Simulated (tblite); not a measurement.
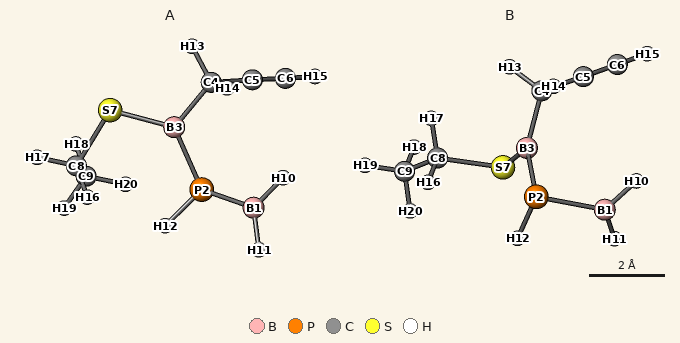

Two geometries of C₅H₁₁B₂PS, drawn at one scale. One is the start of a relaxation, the other its converged end. The picture is a ball-and-stick view, seen at a tilt.

Level of theory: tblite 0.8.0, GFN2-xTB geometry optimisation, gas phase. 

Q: Which of the two is the end point?

A: Structure A is the relaxed one. After 224 geometry steps the energy has fallen by 1.069 eV. The atom that moves furthest after the best rigid fit is S7 (2.53 Å). By element the largest moves are S 2.53 Å, H 1.82 Å, P 1.81 Å, C 0.74 Å, B 0.66 Å. Some distances before and after: B1–P2 1.928 → 1.804 Å, B3–S7 1.879 → 1.784 Å, P2–H12 1.463 → 1.376 Å, P2–B3 1.937 → 1.851 Å. Among the angles between lasting bonds that change: B1–P2–B3 93.6° → 117.2°, B1–P2–H12 93.0° → 110.4°, B3–P2–H12 93.9° → 110.4°. Among other motions, groups turn about S7–C8 by about 105°, B3–S7 by about 95°, B3–C4 by about 65°. The run took 3.9 s on 1 thread of Arm Neoverse N1, on a shared host.
